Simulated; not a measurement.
## Electronic structure of C2H2F4 (SMILES FCC(F)(F)F) in real space

The calculation's input:

```
crystal:
  periodic: [false, false, false]
  atoms:
    - symbol: C
      position_ang: [0.570070, 0.545273, -0.071402]
    - symbol: C
      position_ang: [-0.105956, -0.232433, 1.036458]
    - symbol: F
      position_ang: [0.388638, -0.036574, -1.262347]
    - symbol: F
      position_ang: [1.890820, 0.602702, 0.172229]
    - symbol: F
      position_ang: [-1.448628, -0.292160, 0.790773]
    - symbol: F
      position_ang: [0.103618, 1.796739, -0.149321]
    - symbol: H
      position_ang: [0.323516, -1.247600, 1.065282]
    - symbol: H
      position_ang: [0.085713, 0.281022, 1.993258]
basis:
  gaussian:
    orbitals: def2-TZVPD
hamiltonian:
  xc: pbe0
output: {forces: true, orbitals: {seedname: orbitals}}
```

Run with:

```sh
dft run input.yaml --threads 1 --pin off --max-ram 2610MiB --events-out events.jsonl --progress --plain --runs-dir runs
```

Geometry: r2SCAN-D4/def2-SVP.

All numbers below come from isolated molecule in a Gaussian basis; Kohn-Sham density functional theory, functional PBE0.

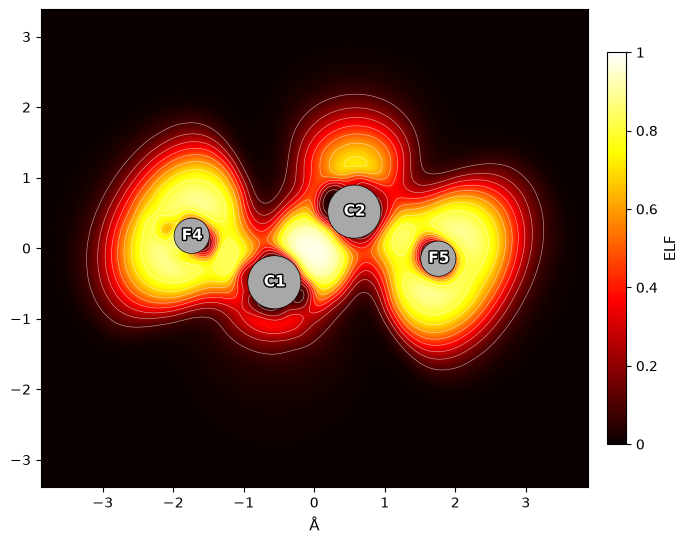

Figure 1. ELF on the plane of atoms C2, C1 and F4. Grey discs cover the atomic cores.

**Read the bonding off the picture.**

Atoms in the plane: C and F. C–F (1.34 Å): the ELF peaks at about 0.85 between the atoms, as expected for a polar covalent bond. C–C (1.51 Å): the ELF peaks at about 1 between the atoms, as expected for a covalent bond. The ELF also peaks beside F5 and F4, away from the bonds: lone-pair regions.

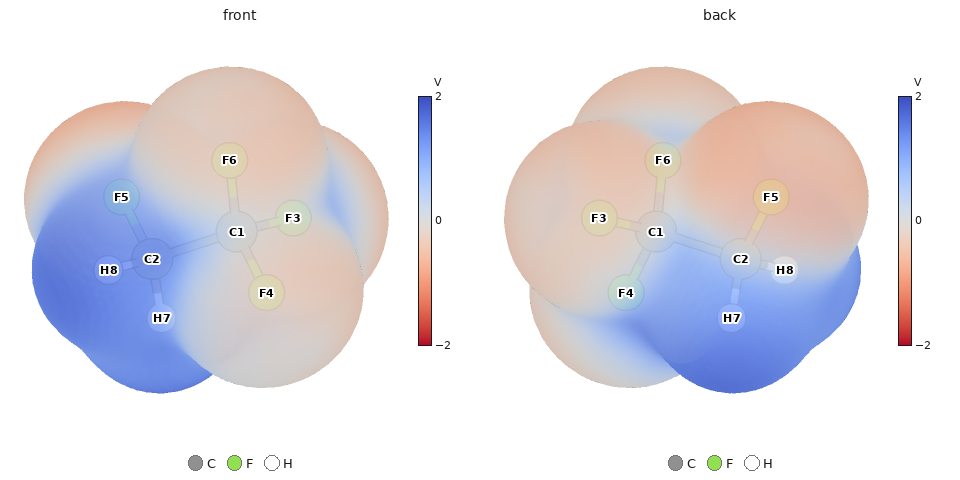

Figure 2. The electrostatic potential painted on the density surface at 0.002 e/bohr³, seen from the front and from behind; red is negative and blue positive.

**Describe the electrostatic potential map.**

The most negative region (about −0.6 V) lies over F5, the most positive (about +1.6 V) over H7 and H8.

**What dipole moment does the calculation give?**

Its dipole moment is 2.02 D.

Cost: the run behind this (8 atoms in its input) took 26 s on one thread of Arm Neoverse N1. The host was shared, and the program was a development build.
